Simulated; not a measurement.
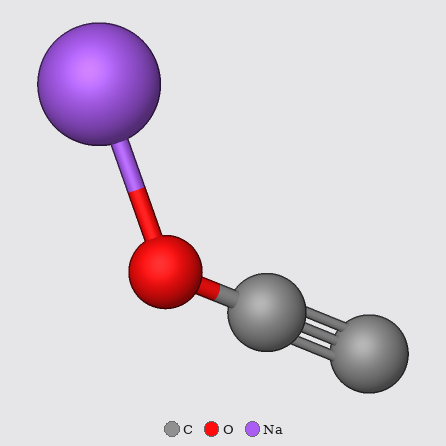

Double and triple bonds are drawn as two and three sticks.

State: charge −1, singlet. The geometry was computed by an optimisation with PBE0-D4/def2-TZVPD. No frequency run is at hand to confirm it as a minimum.

Question: Give the formula.

Answer: C2NaO(-), 4 atoms: 2 carbon, 1 sodium and 1 oxygen.

Question: What is its SMILES?

Answer: [C-]#C[O][Na]

Question: Give the symmetry (Schoenflies symbol).

Answer: Cs.

Run time: the PBE0-D4/def2-TZVPD relaxation behind this (4 atoms in its input) took 83 s of wall time on 2 threads of Arm Neoverse V1. The host was shared, so the time is rough. The program was a development build.
